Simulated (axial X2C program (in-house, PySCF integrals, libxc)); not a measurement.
CaLi⁺: relativistic diatomic calculation

- system: CaLi⁺, single determinant with Ω = 2 (not the lowest found). The distance is the PBE0 minimum at charge 1.
- method: expectation values, HF and Kohn-Sham, two-component X2C with atomic mean-field Coulomb and Gaunt terms, Ca dyall-cv3z, Li dyall-cv3z (cores contracted) (axial X2C program (in-house, PySCF integrals, libxc))

## Summary

- outcome: converged; the levels of theory disagree widely
- hardware: 1 thread of Intel Xeon @ 2.50GHz (Skylake/Cascade Lake), 192 GiB of memory available, shared host
- wall time: 4.4 s
- peak memory: 0.28 GiB

## Input file
```
{"zs": [20, 3], "q": 1, "bas": ["dyall-cv3z", "dyall-cv3z"], "r0": 3.04, "levels": ["PBE0", "HF", "BP86", "r2SCAN", "PBE50"], "nst": 3}
```

The line is the task of a batch: nuclear charges, charge, bases, the levels to run, a first guess of the distance and further settings. This report covers the levels named above. The log is that of the reference distance, started from orbitals converged before.

The run was one of a batch that the task file lists, launched with:
```bash
python <driver script> task.json out
```

## The program's output
```
two-component X2C + atomic mean field  PBE0
basis functions 146  fitting functions 528  grid points 5088
iter        total energy     max residual
   1       -687.402875709     6.18e-05
   2       -687.402875721     1.75e-05
   3       -687.402875729     3.78e-05
   4       -687.402875730     4.19e-06
converged
one-electron -956.63521271  Coulomb 297.47641610  exact exchange -9.29823660  xc functional -28.58433585  nuclear repulsion 9.77544109  atomic mean-field constant -0.13694775
```

## Expectation values by level of theory

| quantity | PBE0 | HF | BP86 | r2SCAN | PBE50 |
| --- | --- | --- | --- | --- | --- |
| effective field for an electron dipole moment (GV/cm) | 0.161 | 0.191 | 0.149 | 0.182 | 0.175 |
| field gradient at the first nucleus (a.u.) | −0.112 | 0.148 | −0.150 | −0.124 | −0.0622 |
| field gradient at the second nucleus (a.u.) | −0.00123 | 0.00107 | −0.000870 | −0.00238 | −0.00186 |
| A∥/gI, first nucleus (MHz) | 267 | 294 | 286 | 274 | 264 |
| A∥/gI, second nucleus (MHz) | 17.9 | 14.1 | 17.9 | 20.9 | 17.5 |

Each column comes from one determinant with 2 or more unpaired spinors, which can mix states, in a basis with contracted cores. The levels disagree widely: the field gradient at the first nucleus runs from −0.150 to 0.148 a.u. They may not all have settled in the same state, and these values aren't reliable properties of the molecule.

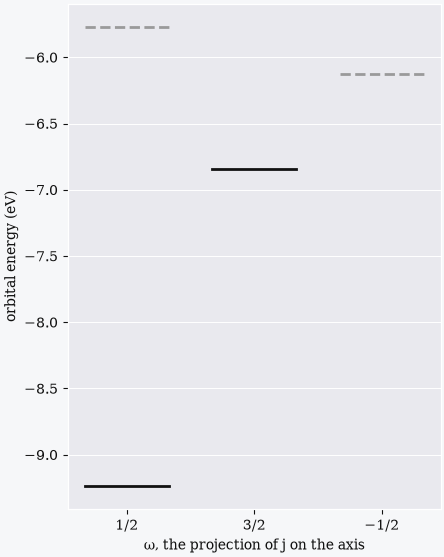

Figure 1. Orbital energies (PBE0) near the frontier at 3.25 Å, filled (solid) and empty (dashed). The highest filled spinor (3/2; 58 % Ca d, 23 % Li p) lies at −6.84 eV, the lowest empty one (−1/2; 67 % Ca s, 17 % Li s) at −6.12 eV.
